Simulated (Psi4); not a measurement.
# SiH3OF (SMILES O[SiH2]F) at M06-L/cc-pVQZ (density fitting, sweep point 5)

Aim: the vertical ionisation energy of SiH3OF at M06-L/cc-pVQZ (density fitting, sweep point 5), from 2 runs. The job is set up through a Python script.

Program for the calculation: Psi4 1.11.

**1. The molecule**

The species is SiH3OF (6 atoms), meant as a singlet with charge 0. As SMILES, `O[SiH2]F`. The coordinates come from a PBE0-D4/def2-TZVP relaxation. This is one conformer, not always the lowest.

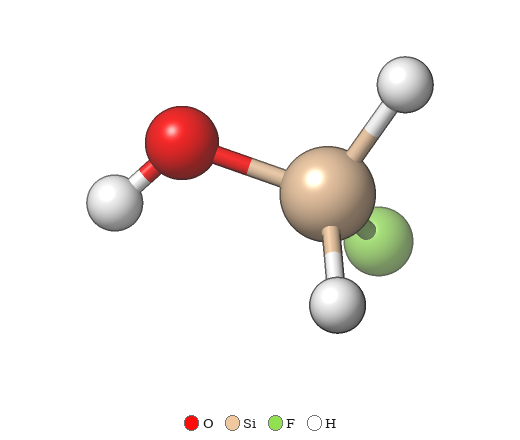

Viewed from a chosen angle; oxygen red, silicon light orange, fluorine green, hydrogen white.

**2. The energy at M06-L/cc-pVQZ (density fitting, sweep point 5)**

job.py reads:

```python
import psi4

psi4.set_memory(1600000000)
psi4.set_num_threads(1)
psi4.set_output_file('output.dat', False)

m = psi4.geometry("""
0 1
O     -0.853500    -0.209200    -0.924100
Si     0.378300    -0.009300     0.123900
F      0.180800    -0.922800     1.417800
H     -1.714200     0.150200    -0.705600
H      1.595600    -0.458500    -0.575800
H      0.455100     1.385600     0.617600
units angstrom
symmetry c1
""")

psi4.set_options({
    'basis': 'cc-pVQZ',
    'puream': True,
    'scf_type': 'df',
    'dft_radial_points': 99,
    'dft_spherical_points': 590,
})

result, w = psi4.energy("M06-L", molecule=m, return_wfn=True)
print(f'total energy {result:.8f} hartree = {result * 27.211386:.5f} eV')
for k, v in sorted(psi4.core.scalar_variables().items()):
    print(f'{k:45s} {v:18.10f}')
```

Run with:

```console
$ python job.py
```

output.dat:

```text
Psi4 1.11 release

   => Loading Basis Set <=

    Name: CC-PVQZ
    Role: ORBITAL
    Keyword: BASIS

         ---------------------------------------------------------
                                   SCF
                              RKS Reference
                        1 Threads,   1525 MiB Core
         ---------------------------------------------------------

  ==> Geometry <==

    Molecular point group: c1
    Full point group: C1

    Geometry (in Angstrom), charge = 0, multiplicity = 1:

       Center              X                  Y                   Z               Mass
    ------------   -----------------  -----------------  -----------------  -----------------
         O           -0.864198837733     0.094651915981    -1.150672808417    15.994914619570
         SI           0.367601162267     0.294551915981    -0.102672808417    27.976926534650
         F            0.170101162267    -0.618948084019     1.191227191583    18.998403162730
         H           -1.724898837733     0.454051915981    -0.932172808417     1.007825032230
         H            1.584901162267    -0.154648084019    -0.802372808417     1.007825032230
         H            0.444401162267     1.689451915981     0.391027191583     1.007825032230

  Running in c1 symmetry.

  Rotational constants: A =      0.80657  B =      0.24856  C =      0.20704 [cm^-1]
  Rotational constants: A =  24180.35773  B =   7451.51440  C =   6206.79182 [MHz]
  Nuclear repulsion =  119.528429804854525

  Charge       = 0
  Multiplicity = 1
  Electrons    = 34
  Nalpha       = 17
  Nbeta        = 17

  ==> Algorithm <==

  SCF Algorithm Type is DF.
  DIIS enabled.
  MOM disabled.
  Fractional occupation disabled.
  Guess Type is SAD.
  Energy threshold   = 1.00e-06
  Density threshold  = 1.00e-06
  Integral threshold = 1.00e-12

  ==> Primary Basis <==

  Basis Set: CC-PVQZ
    Blend: CC-PVQZ
    Number of shells: 77
    Number of basis functions: 259
    Number of Cartesian functions: 319
    Spherical Harmonics?: true
    Max angular momentum: 4

  ==> DFT Potential <==

   => LibXC <=

    Version 7.1.2

   => Composite Functional: M06-L <=

    M06-L Meta-GGA XC Functional

    Deriv               =              1
    GGA                 =           TRUE
    Meta                =           TRUE

    Exchange Hybrid     =          FALSE
    MP2 Hybrid          =          FALSE

   => Exchange Functionals <=

    1.0000   XC_MGGA_X_M06_L

   => Correlation Functionals <=

    1.0000   XC_MGGA_C_M06_L

   => LibXC Density Thresholds  <==

    XC_MGGA_C_M06_L:  1.00E-12
    XC_MGGA_X_M06_L:  1.00E-15

   => Molecular Quadrature <=

    Radial Scheme          =       TREUTLER
    Pruning Scheme         =           NONE
    Nuclear Scheme         =       TREUTLER

    Blocking Scheme        =         OCTREE
    BS radius alpha        =              1
    Pruning alpha          =              1
    Radial Points          =             99
    Spherical Points       =            590
    Total Points           =         337509
    Total Blocks           =           2483
    Max Points             =            256
    Max Functions          =            255
    Weights Tolerance      =       1.00E-15

   => Loading Basis Set <=

    Name: (CC-PVQZ AUX)
    Role: JKFIT
    Keyword: DF_BASIS_SCF

  ==> Integral Setup <==

  DFHelper Memory: AOs need 0.266 GiB; user supplied 0.266 GiB.
  SCF_SUBTYPE=INCORE selected. In-core MEM_DF algorithm will be used.
  Using in-core AOs.

  ==> MemDFJK: Density-Fitted J/K Matrices <==

    J tasked:                   Yes
    K tasked:                    No
    wK tasked:                   No
    Memory [MiB]:               272
    Algorithm:                 Core
    Schwarz Cutoff:           1E-12
    Mask sparsity (%):       3.6016
    Fitting Condition:        1E-10

   => Auxiliary Basis Set <=

  Basis Set: (CC-PVQZ AUX)
    Blend: CC-PVQZ-JKFIT
    Number of shells: 135
    Number of basis functions: 513
    Number of Cartesian functions: 673
    Spherical Harmonics?: true
    Max angular momentum: 5

  Cached 16.7% of DFT collocation blocks in 0.722 [GiB].

  Minimum eigenvalue in the overlap matrix is 1.5032459621E-04.
  Reciprocal condition number of the overlap matrix is 2.2699514315E-05.
    Using symmetric orthogonalization.

  ==> Pre-Iterations <==

  SCF Guess: Superposition of Atomic Densities via on-the-fly atomic UHF (no occupation information).

   -------------------------
    Irrep   Nso     Nmo
   -------------------------
     A        259     259
   -------------------------
    Total     259     259
   -------------------------

  ==> Iterations <==

                           Total Energy        Delta E     RMS |[F,P]|

   @DF-RKS iter SAD:  -465.99382207006761   -4.65994e+02   0.00000e+00
   @DF-RKS iter   1:  -466.30699093863058   -3.13169e-01   3.29476e-03 DIIS/ADIIS
   @DF-RKS iter   2:  -465.70005593125899    6.06935e-01   5.71751e-03 DIIS/ADIIS
   @DF-RKS iter   3:  -466.53080864785682   -8.30753e-01   7.37622e-04 DIIS/ADIIS
   @DF-RKS iter   4:  -466.54204861670888   -1.12400e-02   3.20206e-04 DIIS/ADIIS
   @DF-RKS iter   5:  -466.54353437239291   -1.48576e-03   1.46622e-04 DIIS/ADIIS
   @DF-RKS iter   6:  -466.54393459579524   -4.00223e-04   4.94131e-05 DIIS
   @DF-RKS iter   7:  -466.54397646897610   -4.18732e-05   1.54534e-05 DIIS
   @DF-RKS iter   8:  -466.54397881230312   -2.34333e-06   3.01157e-06 DIIS
   @DF-RKS iter   9:  -466.54397905740058   -2.45097e-07   7.26789e-07 DIIS
  Energy and wave function converged.

  ==> Post-Iterations <==

   Electrons on quadrature grid:
      Ntotal   =   33.9999986466 ; deviation = -1.353e-06

    Orbital Energies [Eh]
    ---------------------

    Doubly Occupied:

       1A    -65.884009     2A    -24.485792     3A    -18.983728
       4A     -5.284670     5A     -3.595722     6A     -3.593921
       7A     -3.592435     8A     -1.165940     9A     -0.999474
      10A     -0.546636    11A     -0.472459    12A     -0.413492
      13A     -0.405903    14A     -0.380710    15A     -0.344272
      16A     -0.317596    17A     -0.299788

    Virtual:

      18A      0.004307    19A      0.019176    20A      0.059067
      21A      0.072140    22A      0.093315    23A      0.112248
      24A      0.150889    25A      0.161817    26A      0.178307
      27A      0.191370    28A      0.234951    29A      0.263863
      30A      0.284909    31A      0.298657    32A      0.332872
      33A      0.367322    34A      0.402179    35A      0.439518
      36A      0.467581    37A      0.492331    38A      0.507153
      39A      0.561173    40A      0.580946    41A      0.600073
      42A      0.624893    43A      0.633011    44A      0.636830
      45A      0.645441    46A      0.667441    47A      0.703862
      48A      0.713173    49A      0.756053    50A      0.768139
      51A      0.778071    52A      0.784910    53A      0.800629
      54A      0.832418    55A      0.867256    56A      0.897706
      57A      0.909337    58A      0.951378    59A      0.956933
      60A      0.974316    61A      1.018962    62A      1.046236
      63A      1.142885    64A      1.189095    65A      1.211547
      66A      1.239012    67A      1.323698    68A      1.338343
      69A      1.381005    70A      1.428285    71A      1.458089
      72A      1.564026    73A      1.589190    74A      1.626096
      75A      1.651072    76A      1.693288    77A      1.700610
      78A      1.747335    79A      1.864480    80A      1.891233
      81A      1.910480    82A      1.925706    83A      1.956730
      84A      2.004294    85A      2.033858    86A      2.052861
      87A      2.085597    88A      2.112693    89A      2.150304
      90A      2.176488    91A      2.191967    92A      2.203369
      93A      2.223166    94A      2.269198    95A      2.290563
      96A      2.331942    97A      2.338249    98A      2.366288
      99A      2.393826   100A      2.411281   101A      2.418283
     102A      2.442327   103A      2.456837   104A      2.494209
     105A      2.533718   106A      2.582624   107A      2.621810
     108A      2.671474   109A      2.683545   110A      2.707664
     111A      2.742095   112A      2.766498   113A      2.832846
     114A      2.853594   115A      2.909896   116A      2.934504
     117A      3.005881   118A      3.022594   119A      3.123423
     120A      3.169022   121A      3.223881   122A      3.292248
     123A      3.301097   124A      3.358747   125A      3.414023
     126A      3.462971   127A      3.535650   128A      3.555623
     129A      3.618386   130A      3.629434   131A      3.792433
     132A      3.822931   133A      3.893794   134A      3.920787
     135A      3.990045   136A      4.132402   137A      4.138996
     138A      4.170716   139A      4.345737   140A      4.352068
     141A      4.483729   142A      4.542640   143A      4.548999
     144A      4.650402   145A      4.705257   146A      4.707581
     147A      4.800701   148A      4.880905   149A      4.949788
     150A      4.982256   151A      5.203448   152A      5.233106
     153A      5.276122   154A      5.315811   155A      5.761779
     156A      5.826364   157A      5.877550   158A      6.050688
     159A      6.053062   160A      6.134718   161A      6.198162
     162A      6.211892   163A      6.222166   164A      6.291048
     165A      6.389167   166A      6.455817   167A      6.573658
     168A      6.630742   169A      6.714369   170A      6.737563
     171A      6.803791   172A      6.833914   173A      6.858186
     174A      6.910758   175A      6.971137   176A      7.319716
     177A      7.387099   178A      7.451583   179A      7.572088
     180A      7.592717   181A      7.994948   182A      8.032270
     183A      8.048093   184A      8.090780   185A      8.096396
     186A      8.181404   187A      8.215854   188A      8.323785
     189A      8.373500   190A      8.427286   191A      8.467249
     192A      8.506253   193A      8.588255   194A      8.609106
     195A      8.664875   196A      8.715160   197A      8.785286
     198A      8.856970   199A      8.934437   200A      9.061801
     201A      9.093785   202A      9.096157   203A      9.123495
     204A      9.287102   205A      9.327822   206A      9.336912
     207A      9.456241   208A      9.489771   209A      9.549260
     210A      9.602902   211A      9.875622   212A     10.231189
     213A     10.321822   214A     10.581007   215A     10.598709
     216A     10.932542   217A     11.184633   218A     11.249763
     219A     11.348505   220A     11.510075   221A     11.538506
     222A     11.633829   223A     11.721154   224A     11.756166
     225A     11.769756   226A     11.773488   227A     11.788679
     228A     11.808456   229A     11.838181   230A     11.857888
     231A     11.858926   232A     11.928844   233A     11.991383
     234A     12.166436   235A     12.457718   236A     12.565657
     237A     12.593237   238A     12.670338   239A     12.677705
     240A     13.089110   241A     13.879724   242A     14.216686
     243A     14.335480   244A     14.406830   245A     14.965309
     246A     14.985643   247A     15.140749   248A     15.148456
     249A     15.382560   250A     15.386994   251A     15.644073
     252A     16.277297   253A     16.280436   254A     16.435826
     255A     16.623549   256A     16.633143   257A     16.699275
     258A     42.316259   259A     52.764403

    Final Occupation by Irrep:
              A
    DOCC [    17 ]
    NA   [    17 ]
    NB   [    17 ]

  @DF-RKS Final Energy:  -466.54397905740058

   => Energetics <=

    Nuclear Repulsion Energy =            119.5284298048545253
    One-Electron Energy =                -884.3284900451128578
    Two-Electron Energy =                 339.4832021826902633
    DFT Exchange-Correlation Energy =     -41.2271209998325716
    Empirical Dispersion Energy =           0.0000000000000000
    VV10 Nonlocal Energy =                  0.0000000000000000
    Total Energy =                       -466.5439790574005769

Computation Completed

Properties will be evaluated at   0.000000,   0.000000,   0.000000 [a0]

Properties computed using the SCF density matrix

 Multipole Moments:

 ------------------------------------------------------------------------------------
     Multipole            Electronic (a.u.)      Nuclear  (a.u.)        Total (a.u.)
 ------------------------------------------------------------------------------------

 L = 1.  Multiply by 2.5417464519 to convert [e a0] to [Debye]
 Dipole X            :         -0.4492442            0.1287650           -0.3204792
 Dipole Y            :         -1.9573098            2.4552553            0.4979455
 Dipole Z            :          2.2616168           -2.3910241           -0.1294073
 Magnitude           :                                                    0.6061376

 ------------------------------------------------------------------------------------

	total time  =         63 seconds =       1.05 minutes
```

Standard output:

```text
total energy -466.54397906 hartree = -12695.30830 eV
CURRENT ENERGY                                   -466.5439790574
CURRENT REFERENCE ENERGY                         -466.5439790574
DD SOLVATION ENERGY                                 0.0000000000
DFT FUNCTIONAL TOTAL ENERGY                      -466.5439790574
DFT TOTAL ENERGY                                 -466.5439790574
DFT VV10 ENERGY                                     0.0000000000
DFT XC ENERGY                                     -41.2271209998
GRID ELECTRONS ALPHA                               16.9999993233
GRID ELECTRONS BETA                                16.9999993233
GRID ELECTRONS TOTAL                               33.9999986466
NUCLEAR REPULSION ENERGY                          119.5284298049
ONE-ELECTRON ENERGY                              -884.3284900451
PCM POLARIZATION ENERGY                             0.0000000000
PE ENERGY                                           0.0000000000
SCF ITERATION ENERGY                             -466.5439790574
SCF ITERATIONS                                      9.0000000000
SCF TOTAL ENERGY                                 -466.5439790574
TWO-ELECTRON ENERGY                               339.4832021827
XC GRID RADIAL POINTS                              99.0000000000
XC GRID SPHERICAL POINTS                          590.0000000000
XC GRID TOTAL POINTS                           337509.0000000000
```

Wall time 64 s (1 thread of INTEL XEON PLATINUM 8581C at 2.10GHz (Emerald Rapids), shared host); peak memory 1.3 GiB.

(Part 1 of 2 ends here.)
